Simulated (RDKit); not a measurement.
## C2HF3O2: geometry relaxation

System: C2HF3O2, SMILES O=C(O)C(F)(F)F.
Method: UFF (RDKit 2026.09.1).

The geometry comes from this level: GFN2-xTB.

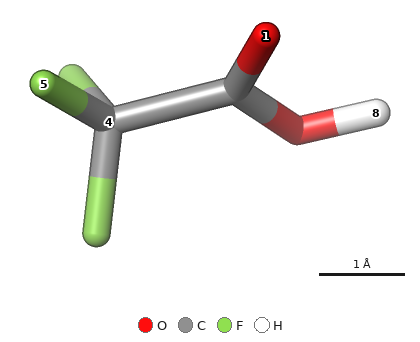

*The structure as given in the input (stick view, seen at a tilt; atoms are numbered from 1 in the order of the input).*

Input file (run.py)
```python
import json
import numpy as np
from rdkit import Chem
from rdkit.Chem import AllChem

mol = Chem.MolFromMolFile("mol.sdf", removeHs=False)
symbols = [a.GetSymbol() for a in mol.GetAtoms()]
start = mol.GetConformer().GetPositions().copy()

ff = AllChem.UFFGetMoleculeForceField(mol)
e0 = ff.CalcEnergy()
print(f"start   E = {e0:.5f} kcal/mol")
path, flag, n = [], 1, 0
while flag and n < 2000:
    flag = ff.Minimize(maxIts=50, forceTol=0.0001)
    n += 50
    path.append((n, ff.CalcEnergy(), mol.GetConformer().GetPositions().tolist()))
    print(f"{n:5d}   E = {path[-1][1]:.5f} kcal/mol")
print("converged" if flag == 0 else "iteration limit reached")
final = mol.GetConformer().GetPositions()
for a, p in zip(symbols, final):
    print(f"{a:<2} {p[0]:11.5f} {p[1]:11.5f} {p[2]:11.5f}")
print(f"energy gained {e0 - path[-1][1]:.4f} kcal/mol")
json.dump(dict(symbols=symbols, start=start.tolist(), start_energy=e0, energy=path[-1][1], final=final.tolist(), path=path, success=flag == 0), open("results.json", "w"))
```

File mol.sdf
```

     RDKit          3D

  8  7  0  0  0  0  0  0  0  0999 V2000
    1.7223   -0.3186    0.2096 O   0  0  0  0  0  0  0  0  0  0  0  0
    0.5326   -0.3569    0.2146 C   0  0  0  0  0  0  0  0  0  0  0  0
   -0.2286   -1.2937    0.7406 O   0  0  0  0  0  0  0  0  0  0  0  0
   -0.3680    0.7414   -0.4310 C   0  0  0  0  0  0  0  0  0  0  0  0
    0.3615    1.7256   -0.9473 F   0  0  0  0  0  0  0  0  0  0  0  0
   -1.1968    1.2755    0.4714 F   0  0  0  0  0  0  0  0  0  0  0  0
   -1.1178    0.2291   -1.4123 F   0  0  0  0  0  0  0  0  0  0  0  0
    0.2949   -2.0024    1.1543 H   0  0  0  0  0  0  0  0  0  0  0  0
  2  1  2  0
  3  2  1  0
  4  2  1  0
  5  4  1  0
  6  4  1  0
  7  4  1  0
  8  3  1  0
M  END
$$$$
```

Hardware: 1 thread of Arm Neoverse V2, 24 GiB of memory available, shared host.

Command:
```bash
python run.py
```

What the program printed
```
start   E = 23.68349 kcal/mol
   50   E = 2.05402 kcal/mol
  100   E = 2.05402 kcal/mol
converged
O      1.64261    -0.47818    -0.17793
C      0.43346    -0.33645     0.14750
O     -0.15344    -1.22860     1.03990
C     -0.38437     0.75156    -0.46925
F      0.38629     1.88880    -0.63044
F     -1.46309     1.05047     0.34286
F     -0.84602     0.33469    -1.70335
H      0.38466    -1.98229     1.45061
energy gained 21.6295 kcal/mol
```

Trajectory as extended XYZ (Å, eV, eV/Å), 2 frames, from step=50 to step=100
```
8
Properties=species:S:1:pos:R:3 step=50 energy=0.08907
O     1.6426   -0.4782   -0.1779
C     0.4335   -0.3365    0.1475
O    -0.1535   -1.2286    1.0398
C    -0.3844    0.7516   -0.4693
F     0.3863    1.8888   -0.6304
F    -1.4631    1.0505    0.3429
F    -0.8460    0.3347   -1.7033
H     0.3846   -1.9823    1.4506
8
Properties=species:S:1:pos:R:3 step=100 energy=0.08907
O     1.6426   -0.4782   -0.1779
C     0.4335   -0.3365    0.1475
O    -0.1534   -1.2286    1.0399
C    -0.3844    0.7516   -0.4693
F     0.3863    1.8888   -0.6304
F    -1.4631    1.0505    0.3429
F    -0.8460    0.3347   -1.7033
H     0.3847   -1.9823    1.4506
```

Results in brief

| quantity | value |
| --- | --- |
| outcome | converged |
| total energy | 0.003273 hartree |
| peak memory | 0.073 GiB |

Cost: the RDKit run behind this (8 atoms in its input) took 0.14 s of wall time on one thread of Arm Neoverse V2. The machine was shared with other jobs.
